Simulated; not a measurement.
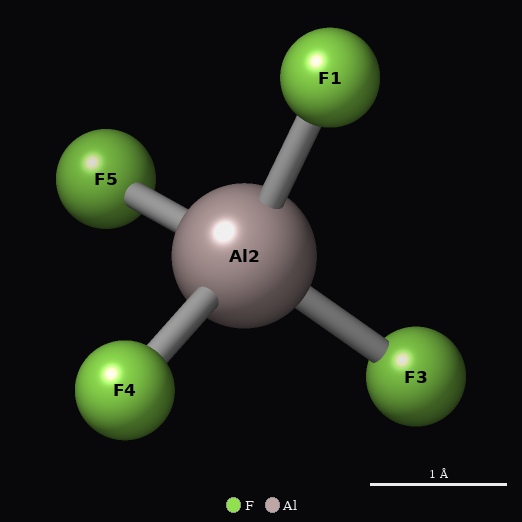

State: charge −1, singlet. The computed structure is the end point of a PBE0-D4/def2-TZVPD optimisation. No frequency run is at hand to confirm it as a minimum.

List the bonds and their lengths.

| bond | length (Å) |
| --- | --- |
| F1–Al2 | 1.689 |
| Al2–F3 | 1.689 |
| Al2–F4 | 1.689 |
| Al2–F5 | 1.689 |

Time and hardware: the PBE0-D4/def2-TZVPD run behind this (5 atoms in its input) needed 24 s on 2 threads of AMD EPYC 7R13. The host was shared, and the program was a development build.
